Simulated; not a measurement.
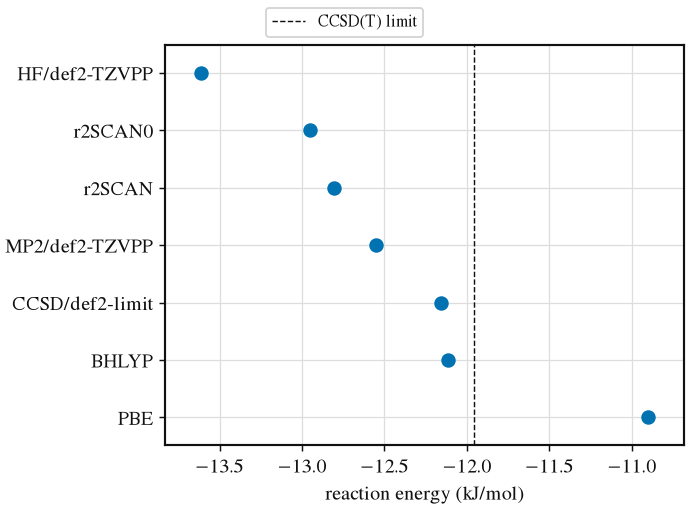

Electronic reaction energy of SiN₃H₆F (N[Si](N)(N)F) + SiNH₄OCl (N[SiH](O)Cl) → SiN₂H₅OF (N[Si](N)(O)F) + SiN₂H₅Cl (N[SiH](N)Cl) (SMILES in brackets) at several levels (functionals in def2-TZVPP unless a basis is named), isolated molecules at PBE0-D4 triple-zeta geometries, minima by their frequencies, no zero-point or thermal terms. The line is frozen-core CCSD(T) at the basis limit (MP2 extrapolated from triple and quadruple zeta, plus CCSD(T) less MP2 in a smaller set). The distance of MP2/def2-TZVPP to the limit includes basis error.

Q: What range do the values span, the line included?

A: From −13.6 kJ/mol (HF/def2-TZVPP) to −10.9 kJ/mol (PBE).

Q: What do zero-point energy and temperature add?

A: Zero-point change 3.8 kJ/mol; at 298.15 K and 1 bar the CCSD(T) limit plus thermal terms gives an enthalpy of reaction of −10.6 and a free energy of −3.2 kJ/mol (harmonic PBE0-D4 modes, ideal gas).
